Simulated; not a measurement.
# CsSi2: a trial structure relaxed

Where does CsSi2 go from the start given, marcasite type (Pnnm, No. 58)?

Program: an electronic-structure code. Level of theory: DFT PBE, scalar-relativistic, plane waves, PAW. These are calculated values, not measurements.

### 1 The system as given

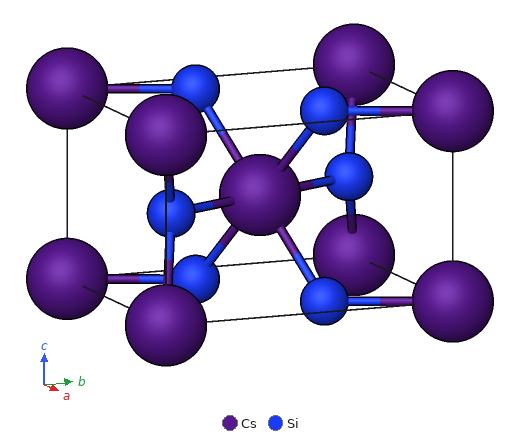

The starting structure, seen slightly off an axis (caesium purple, silicon blue). Atoms on the faces are drawn again on the opposite ones.

Coordinates:

```cif
data_structure
_symmetry_space_group_name_H-M 'P 1'
_symmetry_Int_Tables_number 1
_cell_length_a 5.2863
_cell_length_b 6.4519
_cell_length_c 4.0277
_cell_angle_alpha 90.000
_cell_angle_beta 90.000
_cell_angle_gamma 90.000
_cell_volume 137.37
loop_
_atom_site_label
_atom_site_type_symbol
_atom_site_fract_x
_atom_site_fract_y
_atom_site_fract_z
_atom_site_occupancy
Cs1 Cs 0.00000 0.00000 0.00000 1
Cs2 Cs 0.50000 0.50000 0.50000 1
Si1 Si 0.20040 0.37870 0.00000 1
Si2 Si 0.79960 0.62130 0.00000 1
Si3 Si 0.70040 0.12130 0.50000 1
Si4 Si 0.29960 0.87870 0.50000 1
```

This is candidate A: marcasite type (Pnnm, No. 58).

### 2 Probe: one point at the start (candidate A)

input.yaml reads:

```yaml
crystal:
  lattice:
    - [5.2863389386, 0.0, 0.0]
    - [0.0, 6.4519358786, 0.0]
    - [0.0, 0.0, 4.0277321202]
  atoms:
    - { symbol: Cs, position: [0.0, 0.0, 0.0] }
    - { symbol: Cs, position: [0.5, 0.5, 0.5] }
    - { symbol: Si, position: [0.2004, 0.3787, 0.0] }
    - { symbol: Si, position: [0.7996, 0.6213, 0.0] }
    - { symbol: Si, position: [0.7004, 0.1213, 0.5] }
    - { symbol: Si, position: [0.2996, 0.8787, 0.5] }
basis:
  ecutwfc: 420
kpoints:
  mp_grid: { grid: [4, 4, 4] }
hamiltonian:
  xc: pbe
scf:
  occupations: { method: gaussian, width: 0.1 }
  lower_state_search: "off"
output:
  forces: true
  stress: true
  eigenvalues: true
```

On the command line:

```console
$ dft run input.yaml --threads 1 --pin off --max-ram 2560MiB --backend cpu --events-out ev --progress --plain --runs-dir out
```

Standard output, cut to the lines that bear on the results:

```text
[...]
SCF converged after 7 iterations
Free energy (F): -13870.163106 eV
[...]
E sigma→0 (E₀):  -13870.149120 eV
Entropy (-TS):   -0.027970 eV (-4.662 meV/atom)
Fermi energy:    8.842867 eV
[...]
--- Forces (eV/Å), atoms counted from 1 ---
  atom   1  Cs    -0.00000000    -0.00000000     0.00000000
  atom   2  Cs    -0.00000000     0.00000000     0.00000000
  atom   3  Si    -1.97647532     1.13724983     0.00000000
  atom   4  Si     1.97647532    -1.13724983     0.00000000
  atom   5  Si    -1.97647532    -1.13724983     0.00000000
  atom   6  Si     1.97647532     1.13724983     0.00000000
[...]
--- Stress (GPa, compression-positive) ---
       11.312825       0.000000       0.000000
        0.000000      21.411749       0.000000
        0.000000       0.000000      29.480545
  P = ⅓ Tr σ = 20.7350 GPa (207.350 kbar)
--- Band table (eV; the first three rows and the last of 27) ---
  k-point 0: bands = ["-13.7806", "-13.5995", "-2.6257", "-2.1936", "-1.1081", "-1.0519", "-0.9029", "-0.5417", "0.4448", "0.8860", "5.3438", "6.4353", "6.5723", "7.1041", "7.3481", "8.5711", "8.6719", "8.7963", "9.6779", "10.1352", "10.2370", "10.4126", "11.3292"]
[...]
```

Wall time 7.2 s (1 thread of Arm Neoverse V1, shared host); peak memory 0.38 GiB.

Read-out: pressure 20.7 GPa, largest force 2.28 eV/Å, gap on this mesh none (metal). Stress or forces are large, so a loose relaxation on a coarse mesh comes first.

(Continued in part 2 of 4.)
